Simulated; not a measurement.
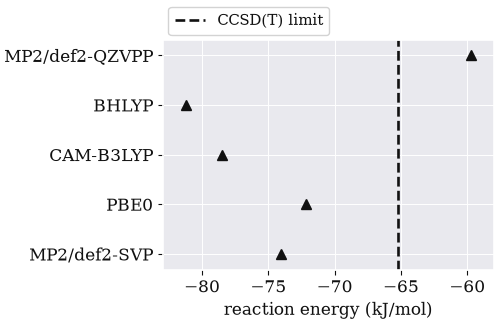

Electronic reaction energy of CH₅ClSeSi (C[Se][SiH2]Cl) + H₂ ([H][H]) → SiH₃SeCl (Cl[SiH2][SeH]) + CH₄ (C) (SMILES in brackets) at several levels (functionals in def2-TZVPP unless a basis is named), isolated molecules at PBE0-D4 triple-zeta geometries, minima by their frequencies, no zero-point or thermal terms. The line is frozen-core CCSD(T) at the basis limit (MP2 extrapolated from triple and quadruple zeta, plus CCSD(T) less MP2 in a smaller set). The distance of MP2/def2-QZVPP and MP2/def2-SVP to the limit includes basis error.

> Which level comes closest to the line (CCSD(T) limit), and which misses most?

Closest MP2/def2-QZVPP (−59.7 kJ/mol), against −65.3 kJ/mol; farthest BHLYP (−81.2 kJ/mol).

> Give the values.

```
         level  kJ/mol  less CCSD(T) limit
MP2/def2-QZVPP   −59.7                 5.5
         BHLYP   −81.2               −16.0
     CAM-B3LYP   −78.5               −13.2
          PBE0   −72.2                −6.9
  MP2/def2-SVP   −74.0                −8.8
 CCSD(T) limit   −65.3                 0.0
```

Note: no scalar relativity up to krypton; outer-core shells are correlated without core-valence functions, which makes the correlated values less sure; one conformer of each flexible molecule.
